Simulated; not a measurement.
# Run report: GdBi, single-point calculation

GdBi (8 atoms in the cell), set up with DFT PBE+U, scalar-relativistic, plane waves, PAW, Ueff = 6 eV on Gd f.

The structure was built on a prototype by a generator; it need not be a known phase. It belongs to a series of runs on one base structure; here: ferromagnetic, doubled cell.

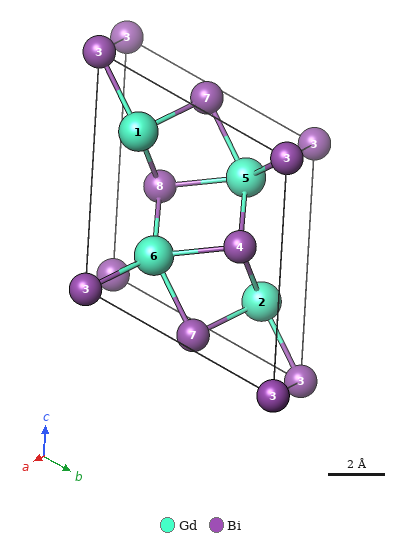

*The structure as given in the input (ball-and-stick view of the reduced cell, seen slightly off an axis; atoms are numbered from 1 in the order of the input). An atom can appear more than once, as a periodic image.*

Near neighbours in the periodic cell (some may lie outside the picture): Gd has 6 Bi at 3.21 Å; Bi has 6 Gd at 3.21 Å.

### The input
```yaml
crystal:
  lattice:
    - [4.5389657569, 0.0, 0.0]
    - [-2.2694828785, 3.9308596524, 7.3932544952]
    - [0.0, 0.0, 14.7865089904]
  atoms:
    - { symbol: Gd, position: [0.3333333333, 0.6666666667, 0.7916666667], spin: 7.0 }
    - { symbol: Gd, position: [0.6666666667, 0.3333333333, 0.2083333333], spin: 7.0 }
    - { symbol: Bi, position: [0.0, 0.0, 0.0] }
    - { symbol: Bi, position: [0.0, 0.0, 0.25] }
    - { symbol: Gd, position: [0.3333333333, 0.6666666667, 0.2916666667], spin: 7.0 }
    - { symbol: Gd, position: [0.6666666667, 0.3333333333, 0.7083333333], spin: 7.0 }
    - { symbol: Bi, position: [0.0, 0.0, 0.5] }
    - { symbol: Bi, position: [0.0, 0.0, 0.75] }
basis:
  ecutwfc: 420
  ecutrho_ratio: 4
kpoints:
  mp_grid: { grid: [8, 8, 8] }
hamiltonian:
  xc: pbe
  hubbard: { sites: [{ species: Gd, l: f, u_eff: 6.0 }] }
scf:
  occupations: { method: gaussian, width: 0.05 }
  lower_state_search: "off"
output:
  forces: true
  stress: true
  eigenvalues: true
  populations: true
  hubbard: { sites: [{ species: Gd, l: f }] }
magnetization:
  spin_polarized: true
checkpoint:
  read: start.run
  write: ck
  compress: false
  write_wavefunctions: false
  write_every: 100000
```

Command:
```bash
dft run input.yaml --threads 2 --pin off --max-ram 2662MiB --backend cpu --events-out ev --progress --plain --runs-dir out
```

### The program's output
```
Gd: projections on atomic orbitals take those of the free atom [Kr 4d10] 4f7 5s2 5p6 5d1 6s2, of charge +0.00 (hamiltonian.pseudopotentials.projection_atoms); the dataset's partial waves leave at most 2.5e-4 of an orbital's norm unspanned inside its sphere
Bi: projections on atomic orbitals take those of the free atom [Xe 4f14] 5d10 6s2 6p3, of charge +0.00 (hamiltonian.pseudopotentials.projection_atoms); the dataset's partial waves leave at most 4.7e-5 of an orbital's norm unspanned inside its sphere
Engine: dft, aarch64-unknown-linux-gnu
Pseudopotentials: kind: paw
Pseudopotential: Gd, paw, valence charge 18, recommended cutoff 420 eV (normal), Gd.paw
Pseudopotential: Bi, paw, valence charge 15, recommended cutoff 420 eV (normal), Bi.paw
Functional definition: PBE
  parameter kappa = 0.804
  parameter beta = 0.06672455060314922
  exchange = pbe_x(kappa = kappa, mu = beta*pi^2/3)
  correlation = pbe_c(beta = beta)
Error: memory limit exceeded: the `cold-start seed` phase needs 2.60 GiB against the run's memory maximum of 2.60 GiB; largest carriers: wavefunctions 1.40 GiB, hubbard atomic tables 0.76 GiB, unmodelled-tail allowance 0.30 GiB, ion tables 0.08 GiB, plane-wave basis 0.04 GiB; this run sums exchange and correlation above basis.xc_grid: 1 (its plan line states the level, which a resume's fixed deck keeps): xc box scratch, where this phase holds it, is freed by typing basis.xc_grid: 1 where that is served, the dense box, on which forces and the stress change with where the atoms sit on the grid; above 1 it holds sets of fields, each of the dense FFT grid's size, one where xc_sum_sets_ram_shed is told, and more where that grid is small for the threads, which a lower --threads can ease, or where more sets divide its points along the first axis more evenly among the threads; basis.xc_grid: 2 can take less where it holds more than four sets; beside a kernel that the sum folds it holds no such fields, which stand under nonlocal-correlation fold; on files that bring a core charge a lower level frees more under converged xc re-evaluation or converged xc re-evaluation excess, where this phase holds it, and far more under ion tables or, behind the SCF, source scf tables, which hold that charge on the exchange–correlation grid, the cube of the level in points for each point of the dense grid (where the key is left out runs that use forces, runs that use the stress, dielectric runs by a finite field, finite-displacement phonons, runs of phonons.displacement_patterns under a GGA or a meta-GGA, phonons by method: dfpt, dielectric runs by the response, runs on support functions, runs on PAW files under a meta-GGA or a hybrid on one, runs at kind: all_electron or under a hybrid on a GGA, runs under a text's formulas of a gradient, and runs on PAW files that evaluate rPW86 or Becke's exchange or LYP's correlation can take a finer level, which can go by the root key accuracy; a number is taken as typed; a frozen pass over a finer state takes that state's level too); a lower level also moves a phonon response's frequencies, a U that a linear-response series measures and a field's Born charges, by the response (dielectric, § Limitations, in the input reference) or by a finite field; with basis.ecutrho_ratio left out a phonons.method: dfpt run under a GGA can take a denser grid at level 1, and more memory; under checkpoint.post_process_only, output.atomic_orbital_hamiltonian's pass stands at its saved state's level: that level is lowered only in the run that saves the state, and a lower --threads takes less chiefly on a dense grid that is small for the threads; a later phase of this entry needs more than this one; wavefunction blocks cannot be spilled: the DFT+U terms tabulate every k-point at once
with nothing else changed it takes a maximum of at least 2.61 GiB, with nothing to spare, and 2.87 GiB leaves up to a tenth: --max-ram 2.87GiB where that set the maximum, else more of the term that did, and with no share typed, where 2.87 GiB is over 0.88 of the host's memory or its container's limit, a share of 0.88 or more that holds the maximum too (--max-ram-frac F), where one does; The budget is ten elevenths of this run's memory maximum, which was set by `override`, `--max-ram`. Only more of that lifts it, as far as the next of its terms, where there is one: `probe`, the memory found free on the host or within its container's limit (plus what this process already holds); `hard-limit-fraction`, `--max-ram-frac`'s share of the host's memory or its container's limit, at most the whole. Or run on fewer --threads (every phase holds memory for each worker), or reduce the deck (k-points, bands, cutoff, basis.xc_grid; a resume cannot: its deck is fixed); --dry-run prints the memory plan (there is none under scf.eigensolver.kind: dense, nor of a phonons: deck that is refused for the q-mesh of its integrals; under relax.cell it leaves out what runs after the relaxation; the manual's page Python interface lists what else it leaves out, under The engine at run.memory_plan())
```

### What the run reported

| quantity | value |
| --- | --- |
| outcome | refused by the program |
| space group (tolerance 0.01 Å) | P6₃/mmc (194) |
| hardware | 2 threads of Arm Neoverse V2, 24 GiB of memory available, shared host |

### Diagnosis

The program refused the input: “memory limit exceeded: the `cold-start seed` phase needs 2.60 GiB against the run's memory maximum of 2.60 GiB; largest carriers: wavefunctions 1.40 GiB, hubbard atomic tables 0.76 GiB, unmodelled-tail allowance 0.30 GiB, ion tables 0.08 GiB, plane-wave basis 0.04 GiB …”

The PBE+U single point behind this (8 atoms in its input) lasted 5.6 s of wall time on 2 threads of Arm Neoverse V2. The machine was shared, and the program was a development build.
